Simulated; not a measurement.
## 1 ML Ni on Ru(0001), hcp site, 3 substrate layers: parallel and opposed starts

Does 1 ML Ni on Ru(0001), hcp site, 3 substrate layers prefer parallel or opposed moments?

Main program and level: unnamed code; PBE; plane-wave spin-polarised DFT, collinear, PAW, relaxation of atoms; PAW set soft_1.

### Step 1. Starting point

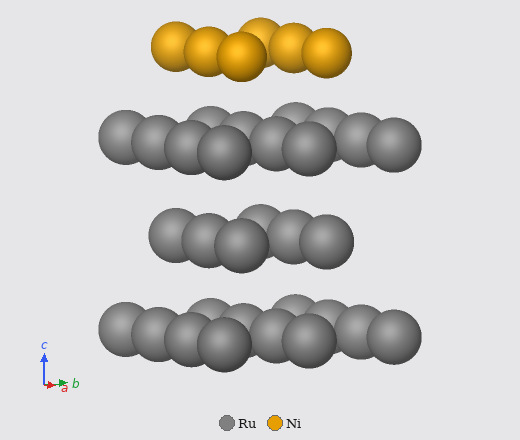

The starting structure, seen from the side, with the c axis up (ruthenium grey, nickel orange). 3×2×1 cells are drawn. Some periodic images of atoms are drawn too.

The cell holds 4 atoms: 3 Ru and 1 Ni. Cell: a = 2.706 Å, b = 2.706 Å, c = 20.351 Å, α = 90.0°, β = 90.0°, γ = 120.0°. pseudomorphic film on the measured substrate lattice, hard-sphere layer spacings, unrelaxed, 14 A of vacuum. Vacuum lies along c.

### Step 2. Coarse relaxation

The free atoms are relaxed at fixed cell.

The input, input.yaml:

```yaml
crystal:
  lattice:
    - [2.7058, 0.0, 0.0]
    - [-1.3529, 2.343292, 0.0]
    - [0.0, 0.0, 20.351364]
  atoms:
    - { symbol: Ru, position: [0.0, 0.0, 0.343957] }
    - { symbol: Ru, position: [0.666667, 0.333333, 0.449157] }
    - { symbol: Ru, position: [0.0, 0.0, 0.554356] }
    - { symbol: Ni, position: [0.666667, 0.333333, 0.656043], spin: 1.0 }
magnetization:
  spin_polarized: true
kpoints:
  mp_grid: { grid: [10, 10, 1] }
hamiltonian:
  xc: pbe
  pseudopotentials: { kind: paw, paw: { folder: soft_1 } }
scf:
  occupations: { method: fermi_dirac, width: 0.1 }
  lower_state_search: "off"
relax:
  adjacent_minimum: "off"
  f_tol: 0.05
  max_steps: 40
```

Started as:

```
$ dft run input.yaml --threads 4 --pin off --max-ram 8192MiB --backend cpu --events-out ev --progress --plain --runs-dir out
```

Numbers of over 12 decimals in the logs are rounded to 6 here.

The log of the run:

```text
Warning: the atoms were moved onto the symmetric positions of the space group found under crystal.symmetry.tolerance 1.0e-5 (fractional; no operation is sought that the atoms, as they stand in a round, miss by more than twice it, and no atom is moved by as much as it), and the run uses the moved positions. Before a round's move an operation carried an atom to 1.35e-6 Å from where it should land, the largest such dist [...]
Engine: dft, aarch64-unknown-linux-gnu
Pseudopotentials: kind: paw
Pseudopotential: Ru, paw, valence charge 16, recommended cutoff 420 eV (normal), soft_1/Ru.paw
Pseudopotential: Ni, paw, valence charge 18, recommended cutoff 420 eV (normal), soft_1/Ni.paw
Functional definition: PBE
  parameter kappa = 0.804
  parameter beta = 0.066725
  exchange = pbe_x(kappa = kappa, mu = beta*pi^2/3)
  correlation = pbe_c(beta = beta)
Crystal: 4 atoms, lattice volume = 129.037 Å³
Basis set: ecut = 420 eV, 2559 PW (Γ), exchange–correlation on 40×40×288 points (8 copies of the dense FFT grid, shifted against one another)
Bands: 41, of which v1, the nominal top of the filled ones, is band 33 counted from 1 (32 counted from 0)
Symmetry: 6 space group operations
Space group: P3m1 (ITA 156), of the structure as read, at distance tolerance 5.1e-5 Å
Magnetic group: BNS 156.49 (UNI 1279), of the structure as read, at distance tolerance 5.1e-5 Å
k-points: 14 of 100 (time reversal used)
Non-local potential: Ru, projectors of the file, l = 0: 3, l = 1: 2, l = 2: 2, l = 3: 1
Non-local potential: Ni, projectors of the file, l = 0: 3, l = 1: 2, l = 2: 3, l = 3: 1
PAW form: soft (Blöchl's): semilocal exchange-correlation on the pseudo side does not see the compensation charge
PAW one-centre angular grid: Ru, 590 points (default); XC on 64 Gauss nodes
PAW one-centre angular grid: Ni, 590 points (default); XC on 64 Gauss nodes
Initial density: superposition of atomic densities (neutral atoms: chi_scale 0, normalization atom)
Starting moments: Σ|m| = 1 μB on 1 of 4 sites
Initial wavefunctions: pseudopotential atomic-orbital guess
Functional: x = pbe(κ = 0.804, μ = 0.219515), c = pbe(β = 0.066725)
SCF iter   1: F=—  HF=-23478.673986 eV  |F-HF|=—  |Δ(HF+E_count)|=         —  Δρ=1.08e-1 (↑5.06e-2 ↓1.08e-1)  dr2=8.78e1  dr2_m=1.58e0  M=0.122 μB ∫|m|=0.139 μB  β_m=0.30  ethr=3.10e-3  ⟨swp⟩=8.4  Hψ=5235  notcnv=0
preconditioner: auto → LDOS  [metal: Δε(μ)=0.020 eV  Ē_g=6.042 eV  σ=0.100 eV  W_gap=0.05  n_scr=14 (ndim 8)  ℏωp=19.1 eV  f_vac=0.517  D(μ)=3.36/eV (n_scr^D=14)]
spin=Collinear: LDOS preconditioning applied to the charge; magnetization (m = ρ↑ − ρ↓) channel mixes plain (no charge-response kernel on spin).
SCF iter   2: F=—  HF=-23474.865162 eV  |F-HF|=—  |Δ(HF+E_count)|=    3.81e0  Δρ=3.21e-2 (↑3.21e-2 ↓2.23e-2)  dr2=1.09e1  dr2_m=1.31e-1  M=0.373 μB ∫|m|=0.508 μB  β_m=0.30  ethr=3.10e-3  ⟨swp⟩=3.3  Hψ=2773  notcnv=0  defer=4
SCF iter   3: F=—  HF=-23474.022015 eV  |F-HF|=—  |Δ(HF+E_count)|=   8.43e-1  Δρ=9.92e-3 (↑9.92e-3 ↓8.52e-3)  dr2=5.00e-1  dr2_m=1.20e-2  M=0.477 μB ∫|m|=0.621 μB  β_m=0.30  ethr=3.10e-3  ⟨swp⟩=2.5  Hψ=2352  notcnv=0  defer=4
SCF iter   4: F=—  HF=-23473.984959 eV  |F-HF|=—  |Δ(HF+E_count)|=   3.71e-2  Δρ=7.06e-3 (↑7.06e-3 ↓5.81e-3)  dr2=1.78e-1  dr2_m=1.05e-2  M=0.464 μB ∫|m|=0.614 μB  β_m=0.30  ethr=7.58e-4  ⟨swp⟩=2.0  Hψ=1555  notcnv=0  defer=4
SCF iter   5: F=—  HF=-23473.978484 eV  |F-HF|=—  |Δ(HF+E_count)|=   6.48e-3  Δρ=3.17e-3 (↑3.17e-3 ↓2.83e-3)  dr2=3.36e-2  dr2_m=6.19e-3  M=0.462 μB ∫|m|=0.619 μB  β_m=0.30  ethr=2.70e-4  ⟨swp⟩=2.0  Hψ=1830  notcnv=0  defer=4
SCF iter   6: F=—  HF=-23473.982962 eV  |F-HF|=—  |Δ(HF+E_count)|=   4.48e-3  Δρ=5.54e-3 (↑2.07e-3 ↓5.54e-3)  dr2=1.10e-1  dr2_m=1.45e-2  M=0.417 μB ∫|m|=0.579 μB  β_m=0.30  ethr=5.10e-5  ⟨swp⟩=2.4  Hψ=2106  notcnv=0  defer=4
[...]
spin-set hold released at iteration 9 (site moments contracting): the magnetisation degrees of freedom join the quasi-Newton model from the next iteration; the mixer history was flushed
SCF iter  10: F=—  HF=-23473.984116 eV  |F-HF|=—  |Δ(HF+E_count)|=   2.02e-4  Δρ=1.03e-3 (↑9.00e-4 ↓1.03e-3)  dr2=7.17e-5  dr2_m=1.09e-3  M=0.427 μB ∫|m|=0.610 μB  β_m=0.65  ethr=3.30e-7  ⟨swp⟩=1.6  Hψ=1263  notcnv=0  defer=4
SCF iter  11: F=—  HF=-23473.984433 eV  |F-HF|=—  |Δ(HF+E_count)|=   3.18e-4  Δρ=1.11e-3 (↑6.75e-4 ↓1.11e-3)  dr2=8.45e-4  dr2_m=9.41e-4  M=0.417 μB ∫|m|=0.599 μB  β_m=0.13  ethr=9.47e-8  ⟨swp⟩=5.0  Hψ=4004  notcnv=0
SCF iter  12: F=—  HF=-23473.984468 eV  |F-HF|=—  |Δ(HF+E_count)|=   3.43e-5  Δρ=7.71e-4 (↑5.52e-4 ↓7.71e-4)  dr2=1.82e-4  dr2_m=5.07e-4  M=0.413 μB ∫|m|=0.593 μB  β_m=0.46  ethr=1.09e-7  ⟨swp⟩=2.0  Hψ=1488  notcnv=0  defer=4
SCF iter  13: F=—  HF=-23473.984685 eV  |F-HF|=—  |Δ(HF+E_count)|=   2.18e-4  Δρ=2.36e-4 (↑1.12e-4 ↓2.36e-4)  dr2=9.26e-5  dr2_m=2.94e-5  M=0.392 μB ∫|m|=0.563 μB  β_m=0.58  ethr=1.09e-7  ⟨swp⟩=3.0  Hψ=2210  notcnv=0  defer=4
SCF iter  14: F=—  HF=-23473.984743 eV  |F-HF|=—  |Δ(HF+E_count)|=   5.72e-5  Δρ=1.04e-4 (↑5.31e-5 ↓1.04e-4)  dr2=3.28e-5  dr2_m=4.20e-6  M=0.385 μB ∫|m|=0.551 μB  β_m=0.66  ethr=9.47e-8  ⟨swp⟩=4.9  Hψ=3813  notcnv=0
iter 15 did not close the SCF: its close was put off for a magnetic moment that had not settled (scf_convergence_deferred on its scf_iter line)
SCF iter  15: F=-23473.984759 eV  HF=-23473.984759 eV  |F-HF|=5.52e-7  |Δ(HF+E_count)|=   1.66e-5  Δρ=3.39e-5 (↑3.30e-5 ↓3.39e-5)  dr2=2.37e-6  dr2_m=1.09e-6  M=0.382 μB ∫|m|=0.547 μB  β_m=0.70  ethr=4.97e-8  ⟨swp⟩=4.0  Hψ=3453  notcnv=0
SCF iter  16: F=-23473.984761 eV  HF=-23473.984760 eV  |F-HF|=1.04e-6  |Δ(HF+E_count)|=   4.40e-7  Δρ=1.78e-5 (↑1.78e-5 ↓1.73e-5)  dr2=3.57e-7  dr2_m=2.75e-7  M=0.381 μB ∫|m|=0.543 μB  ethr=3.59e-9  ⟨swp⟩=1.8  Hψ=3336  notcnv=0
SCF 1 converged in 16 iterations: F = -23473.984761 eV  dr2 = 3.57e-7
[...]
relax step   1: F+E_penalty+E_count = -23473.98476080 eV  Δ(F+E_penalty+E_count) = +0.000e0 eV  max|allowed force component| = 6.282e-1 eV/Å  Δτ_max = 0.0000 Å  (16 SCF iters, dr2 threshold 6.25e-5 eV, accepted)
[...]
relax step   2: F+E_penalty+E_count = -23474.00033032 eV  Δ(F+E_penalty+E_count) = -1.557e-2 eV  max|allowed force component| = 5.754e-1 eV/Å  Δτ_max = 0.1275 Å  (12 SCF iters, dr2 threshold 2.47e-5 eV, accepted)
[...]
relax step   4: F+E_penalty+E_count = -23474.02354570 eV  Δ(F+E_penalty+E_count) = -5.069e-4 eV  max|allowed force component| = 1.063e-2 eV/Å  Δτ_max = 0.0062 Å  (12 SCF iters, accepted)
SCF converged after 12 iterations
Magnetization: 0.2822 μB (33.1411 up, 32.8589 down)
Absolute magnetization: 0.3959 μB (∫|ρ↑−ρ↓|, with the PAW one-centre terms)
Spin contamination: 0.0216 ħ² per cell (⟨S²⟩ above its minimum at these occupations)
Per-site moments (μB) at R_I (Å): [(-0.016390, 1.072541), (-0.020127, 1.072541), (0.045201, 1.049996), (0.283432, 1.049996)]
Free energy (F): -23474.023546 eV
Harris-Foulkes:  -23474.023546 eV  (|F-HF|=1.15e-8)
Internal energy: -23473.855984 eV  (E = F + TS)
E sigma→0 (E₀):  -23473.939765 eV
Entropy (-TS):   -0.167562 eV (-41.890 meV/atom)
Fermi energy:    6.018269 eV
--- Per-component energies (eV) ---
  E_band       = -1489.179750
  E_kinetic    = 1715.230322
  E_local      = -82139.304156  (includes V_loc(G=0)·N_el)
  E_nonlocal   = 1124.705832
  E_hartree    = 40029.248459
  E_xc         = -619.135504
  E_vxc        = -785.415964  (∫ρ·V_xc dr)
  E_paw        = -12164.479552  (= ΣΔE_a)
  E_vpaw       = -1462.897600  (= ΣTr[D̂ρ^β])
  E_aug_tail   = 0.002877  (compensation charges beyond the density's cutoff)
  E_ewald      = 28579.875738
  E_smearing   = -0.167562  (= −TS)
  E_closure    = -0.000000  (closes the sum)
  Σ components = -23474.023546   (vs F -23474.023546, Δ=0.00e0)
--- Forces (eV/Å), atoms counted from 1 ---
  atom   1  Ru     0.00000000     0.00000000     0.00618418
  atom   2  Ru     0.00000000     0.00000000    -0.01063748
  atom   3  Ru     0.00000000    -0.00000000     0.00514096
  atom   4  Ni    -0.00000000    -0.00000000    -0.00069923
  max |Σ_I F_I| component: 1.16e-5 eV/Å
--- Relaxed structure (4 steps of the walk, 4 accepted, 0 SCFs on fresh bases) ---
  F+E_penalty+E_count = -23474.02354570 eV   max|allowed force component| = 1.063e-2 eV/Å
  atoms:
    - { symbol: Ru, position: [-1.5346075823471974e-17, -1.8503699430566205e-17, 0.347738] }
    - { symbol: Ru, position: [0.666667, 0.333333, 0.449868] }
    - { symbol: Ru, position: [-1.9152955973784543e-17, -1.8503699430566208e-17, 0.553579] }
    - { symbol: Ni, position: [0.666667, 0.333333, 0.652328] }
```

Wall time 22 s (4 threads of Arm Neoverse V1, shared host); peak memory 0.48 GiB; 84 s of CPU time.

Step by step:

| step | energy less that of the first step (eV) | largest force component (eV/Å) |
| --- | --- | --- |
| 1 | 0.0000 | 0.6282 |
| 2 | -0.0156 | 0.5754 |
| 3 | -0.0383 | 0.1164 |
| 4 | -0.0388 | 0.0106 |

The run keeps the 6 symmetry operations that it works with, so distortions that break them were not tested.

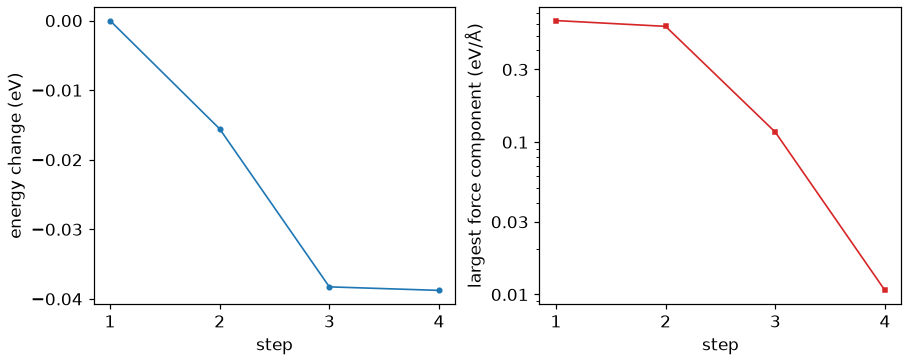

Energy and largest force along the relaxation.

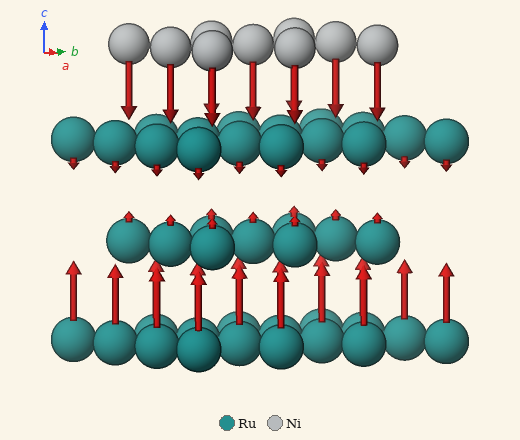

Displacements in the relaxation, exaggerated; the longest in the cell stands for 0.08 Å. 3×3×1 cells are drawn. Some periodic images of atoms are drawn too.

The atoms that moved most (Å):

| atom | dx | dy | dz | length |
| --- | --- | --- | --- | --- |
| Ru1 | 0.000 | 0.000 | 0.077 | 0.077 |
| Ni4 | 0.000 | 0.000 | -0.076 | 0.076 |
| Ru3 | 0.000 | 0.000 | -0.016 | 0.016 |
| Ru2 | 0.000 | 0.000 | 0.014 | 0.014 |

The relaxed structure:

```xyz
4
Lattice="2.7058 0.0000 0.0000 -1.3529 2.3433 0.0000 0.0000 0.0000 20.3514" Properties=species:S:1:pos:R:3
Ru    0.0000    0.0000    7.0770
Ru    1.3529    0.7811    9.1554
Ru    0.0000    0.0000   11.2661
Ni    1.3529    0.7811   13.2758
```

The relaxation ends 9.7 meV an atom lower, with a largest force component of 0.011 eV/Å.

### Step 3. Relaxing the structure

Starting from the last geometry, the atoms are relaxed further.

input.yaml, the sections that differ from step 2:

```yaml
crystal:
  lattice:
    - [2.70580027, 0.0, 0.0]
    - [-1.35290013, 2.34329177, 0.0]
    - [0.0, 0.0, 20.351364]
  atoms:
    - { symbol: Ru, position: [0.0, 0.0, 0.34773843] }
    - { symbol: Ru, position: [0.66666667, 0.33333333, 0.44986804] }
    - { symbol: Ru, position: [0.0, 0.0, 0.55357852] }
    - { symbol: Ni, position: [0.66666667, 0.33333333, 0.65232801], spin: 1.0 }
kpoints:
  mp_grid: { grid: [16, 16, 1] }
relax:
  adjacent_minimum: "off"
  f_tol: 0.01
  max_steps: 60
# magnetization, hamiltonian, scf: as in step 2
```

The log of the run:

```text
[...]
Crystal: 4 atoms, lattice volume = 129.037 Å³
Basis set: ecut = 420 eV, 2559 PW (Γ), exchange–correlation on 40×40×288 points (8 copies of the dense FFT grid, shifted against one another)
Bands: 41, of which v1, the nominal top of the filled ones, is band 33 counted from 1 (32 counted from 0)
Symmetry: 6 space group operations
[...]
k-points: 30 of 256 (time reversal used)
[...]
Starting moments: Σ|m| = 1 μB on 1 of 4 sites
[...]
SCF iter   1: F=—  HF=-23478.668192 eV  |F-HF|=—  |Δ(HF+E_count)|=         —  Δρ=1.08e-1 (↑4.99e-2 ↓1.08e-1)  dr2=8.59e1  dr2_m=1.57e0  M=0.122 μB ∫|m|=0.140 μB  β_m=0.30  ethr=3.10e-3  ⟨swp⟩=8.7  Hψ=11369  notcnv=0
[...]
SCF iter  18: F=—  HF=-23474.031671 eV  |F-HF|=—  |Δ(HF+E_count)|=   2.25e-5  Δρ=5.11e-4 (↑4.50e-4 ↓5.11e-4)  dr2=1.47e-5  dr2_m=2.73e-4  M=0.412 μB ∫|m|=0.552 μB  β_m=0.30  ethr=1.61e-9  ⟨swp⟩=2.9  Hψ=4490  notcnv=0  defer=9
[...]
spin-set hold released at iteration 18 (site moments' squared step at or under half its running peak, from the soft ceiling on): the magnetisation degrees of freedom join the quasi-Newton model from the next iteration; the mixer history was flushed
SCF iter  19: F=—  HF=-23474.031690 eV  |F-HF|=—  |Δ(HF+E_count)|=   1.90e-5  Δρ=5.24e-4 (↑4.06e-4 ↓5.24e-4)  dr2=5.87e-5  dr2_m=2.56e-4  M=0.410 μB ∫|m|=0.549 μB  β_m=0.65  ethr=1.61e-9  ⟨swp⟩=2.8  Hψ=4410  notcnv=0  defer=9
[...]
SCF iter  27: F=-23474.031822 eV  HF=-23474.031823 eV  |F-HF|=2.24e-8  |Δ(HF+E_count)|=   8.49e-8  Δρ=2.40e-6 (↑2.40e-6 ↓1.53e-6)  dr2=2.57e-8  dr2_m=2.13e-9  M=0.373 μB ∫|m|=0.492 μB  ethr=3.55e-10  ⟨swp⟩=2.0  Hψ=8336  notcnv=0
SCF 1 converged in 27 iterations: F = -23474.031822 eV  dr2 = 2.57e-8
[...]
relax step   1: F+E_penalty+E_count = -23474.03182250 eV  Δ(F+E_penalty+E_count) = +0.000e0 eV  max|allowed force component| = 4.563e-2 eV/Å  Δτ_max = 0.0000 Å  (27 SCF iters, dr2 threshold 2.50e-6 eV, accepted)
[...]
relax step   2: F+E_penalty+E_count = -23474.03190060 eV  Δ(F+E_penalty+E_count) = -7.810e-5 eV  max|allowed force component| = 1.240e-2 eV/Å  Δτ_max = 0.0020 Å  (10 SCF iters, dr2 threshold 1.30e-7 eV, accepted)
[...]
relax step   3: F+E_penalty+E_count = -23474.03191325 eV  Δ(F+E_penalty+E_count) = -1.265e-5 eV  max|allowed force component| = 2.324e-3 eV/Å  Δτ_max = 0.0021 Å  (10 SCF iters, accepted)
SCF converged after 10 iterations
Magnetization: 0.3813 μB (33.1907 up, 32.8093 down)
Absolute magnetization: 0.5039 μB (∫|ρ↑−ρ↓|, with the PAW one-centre terms)
[...]
Per-site moments (μB) at R_I (Å): [(-0.014138, 1.072646), (-0.022792, 1.072646), (0.064530, 1.051757), (0.362635, 1.051757)]
Free energy (F): -23474.031913 eV
[...]
Internal energy: -23473.871258 eV  (E = F + TS)
E sigma→0 (E₀):  -23473.951586 eV
Entropy (-TS):   -0.160655 eV (-40.164 meV/atom)
Fermi energy:    6.008571 eV
[...]
--- Forces (eV/Å), atoms counted from 1 ---
  atom   1  Ru    -0.00000000    -0.00000000     0.00217936
  atom   2  Ru    -0.00000000    -0.00000000     0.00093902
  atom   3  Ru     0.00000000     0.00000000    -0.00076389
  atom   4  Ni     0.00000000     0.00000000    -0.00231358
  max |Σ_I F_I| component: 4.09e-5 eV/Å
--- Relaxed structure (3 steps of the walk, 3 accepted, 0 SCFs on fresh bases) ---
  F+E_penalty+E_count = -23474.03191325 eV   max|allowed force component| = 2.324e-3 eV/Å
  atoms:
[...]
- { symbol: Ru, position: [0.666667, 0.333333, 0.449851] }
[...]
- { symbol: Ni, position: [0.666667, 0.333333, 0.652485] }
```

Run time: 40 s. Hardware: 4 threads; peak memory 0.56 GiB.

No atom moved by 0.005 Å in the relaxation.

### Step 4. Run 1 (ferro +)

The first start has every moment pointing the same way.

input.yaml, the sections that differ from step 3:

```yaml
crystal:
  lattice:
    - [2.70580027, 0.0, 0.0]
    - [-1.35290013, 2.34329177, 0.0]
    - [0.0, 0.0, 20.351364]
  atoms:
    - { symbol: Ru, position: [0.0, 0.0, 0.34770609] }
    - { symbol: Ru, position: [0.66666667, 0.33333333, 0.44985127] }
    - { symbol: Ru, position: [0.0, 0.0, 0.55347035] }
    - { symbol: Ni, position: [0.66666667, 0.33333333, 0.65248529], spin: 1.0 }
checkpoint:
  write: ground.run
  compress: false
  write_wavefunctions: false
  write_every: 100000
# magnetization, kpoints, hamiltonian, scf: as in step 3
# relax: removed
```

The log of the run:

```text
[...]
Crystal: 4 atoms, lattice volume = 129.037 Å³
Basis set: ecut = 420 eV, 2559 PW (Γ)
Bands: 41, of which v1, the nominal top of the filled ones, is band 33 counted from 1 (32 counted from 0)
Symmetry: 6 space group operations
[...]
k-points: 30 of 256 (time reversal used)
[...]
Starting moments: Σ|m| = 1 μB on 1 of 4 sites
[...]
SCF iter   1: F=—  HF=-23478.665718 eV  |F-HF|=—  |Δ(HF+E_count)|=         —  Δρ=1.08e-1 (↑4.99e-2 ↓1.08e-1)  dr2=8.58e1  dr2_m=1.57e0  M=0.122 μB ∫|m|=0.140 μB  β_m=0.30  ethr=3.10e-3  ⟨swp⟩=8.7  Hψ=11374  notcnv=0
[...]
SCF iter  21: F=-23474.031893 eV  HF=-23474.031893 eV  |F-HF|=4.50e-9  |Δ(HF+E_count)|=   4.90e-8  Δρ=1.52e-6 (↑8.18e-7 ↓1.52e-6)  dr2=8.66e-9  dr2_m=4.04e-10  M=0.381 μB ∫|m|=0.504 μB  ethr=8.89e-11  ⟨swp⟩=1.0  Hψ=5564  notcnv=0
SCF 1 converged in 21 iterations: F = -23474.031893 eV  dr2 = 8.66e-9
[...]
SCF converged after 21 iterations
Magnetization: 0.3813 μB (33.1907 up, 32.8093 down)
Absolute magnetization: 0.5041 μB (∫|ρ↑−ρ↓|, with the PAW one-centre terms)
[...]
Per-site moments (μB) at R_I (Å): [(-0.014178, 1.072646), (-0.022807, 1.072646), (0.064567, 1.051757), (0.362669, 1.051757)]
Free energy (F): -23474.031893 eV
[...]
Internal energy: -23473.871239 eV  (E = F + TS)
E sigma→0 (E₀):  -23473.951566 eV
Entropy (-TS):   -0.160654 eV (-40.164 meV/atom)
Fermi energy:    6.008549 eV
[...]
```

Run time: 16 s. Hardware: 4 threads; peak memory 0.52 GiB.

In the SCF lines HF is the Harris–Foulkes energy and dr2 the Hartree energy of the density residual, in eV; the loop may stop once dr2 is under the threshold and the program's other checks hold. Hψ counts applications of the Hamiltonian.

[end of part 1 of 2]

[Logs and program files are shortened in this print: banners, set-up blocks, solver, clock and traceback lines can be left out without a mark of their own.]

[Logs are printed without paths, hosts, clocks, repeated set-up lines and the standing remarks that a program may print on its own settings, such as how far it seeks lower states.]

[Hosts, paths, dates, database ids (printed as entryN), source tags and the programs' standing remarks are cut or masked in the printed files.]

[Where a cell is said to come from a database of computed structures, the database is the Materials Project.]
